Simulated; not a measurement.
# The potential step between two gates: 1T-SnS2 3 layers, AA

Two oppositely charged gates put a neutral stack in a displacement field D. The voltage between them is D/ε₀ times an electrical distance, shorter than the real one because the stack screens.

How it was computed: unnamed code, plane waves with PAW datasets (the program's set soft_1), PBE-D3(BJ); isolated slab, charged sheets 5 Å from the outer atoms behind model barriers, atoms held. Voltages count from the uncharged case.

| run | D/ε₀ (V/nm) | step in an electron's potential, upper less lower gate (eV) |
| --- | --- | --- |
| run 1 | −1.810 | −1.797 |
| run 2 | 0.000 | 0.000 |
| run 3 | 0.905 | 0.899 |
| run 4 | 1.810 | 1.797 |
| run 5 | 2.714 | 2.695 |
| run 6 | 3.619 | ? |

**Question.** What value belongs in the row marked “?”, and how far can the other rows tell?

A least-squares line through the 5 rows shown has slope 0.9929 and intercept 0.0001; no row lies more than 0.001 eV off it. The size of the slope, 0.993 nm, is the electrical distance; the sheets are 2.459 nm apart, and screening reaches beyond the outer atoms. At 3.619 it gives 0.9929 × 3.619 + 0.0001 = 3.593 eV, beyond the rows fitted. Rounding and scatter of the rows alone allow about ±0.001 eV there.

The run itself gives 3.590 eV: a miss of −0.003 eV, or 0.1 % of the value. Screening stays linear to within 1 % over this range.

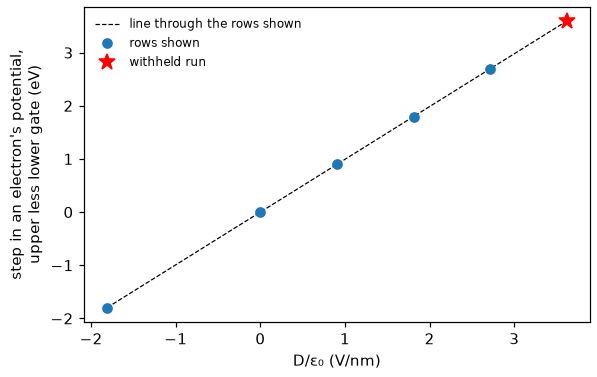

The fit and the withheld run.

Caveats: The gates are model sheets, not atoms.

Wall times in the study that this comes from, which may hold more runs than are used here (PBE-D3(BJ), SnS2, 9 atoms, cutoff 420 eV), all on 4 threads of Arm Neoverse V1, shared host:

| run | k-mesh | runs | wall time |
| --- | --- | --- | --- |
| cell relaxation | 12×12×1 | 1 | 2.7 min |
| SCF, bands and DOS | 24×24×1 | 3 | 2.3 to 2.4 min each |
| SCF and bands | 24×24×1 | 3 | 2.2 to 2.4 min each |
